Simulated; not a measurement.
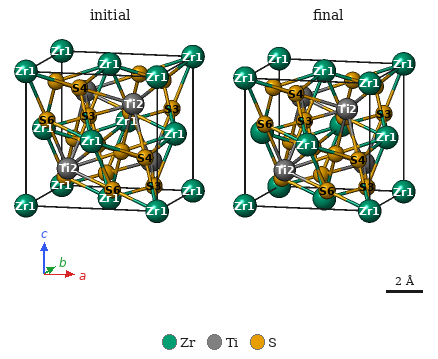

The structure of solid ZrTiS4 (a generated structure, set up in F-43m) (coarse preliminary run) before (left) and after (right) a relaxation, at one scale.

A ball-and-stick model of the conventional cell (4 times the calculation's cell), seen slightly off an axis. Lengths and directions refer to the drawn axes.

Theory: DFT PBE, scalar-relativistic, plane waves, PAW. (plane-wave cutoff 420 eV; k-point mesh 4 × 4 × 4; occupations gaussian; smearing width 0.1 eV; collinear spin; cell and atoms relaxed; force threshold 0.04 eV/Å; at most 70 steps)

Q: What changed between the two?

A: The energy falls by 87.0 meV per atom in 2 accepted moves (3 points after the start). The largest force component goes from 0.092 to 0.011 eV/Å. The pressure goes from −8.90 to 0.07 GPa. The SCF was repeated once at an unchanged geometry on a basis and grid sized afresh for the cell, which shifted the energy by 0.2 meV per atom at most. The largest moves relative to the cell, 0.012 Å, are those of S atoms. Ti and Zr stay in place. Cell: a = b = c 7.754 → 7.371 Å (−4.9 %). Volume −14.1 %. Some distances before and after: Ti–Zr 3.358 → 3.192 Å, S–Ti 3.216 → 3.056 Å, S–Zr 3.213 → 3.056 Å. The space group stays F-43m (No. 216). The program noted that the starting moments weren't kept. The run may lie on a higher electronic state than the lowest, so the end point isn't shown to be the ground-state structure. Cost: 80 s on 1 thread of AMD EPYC (Zen 3), on a shared host, peak memory 0.43 GiB.
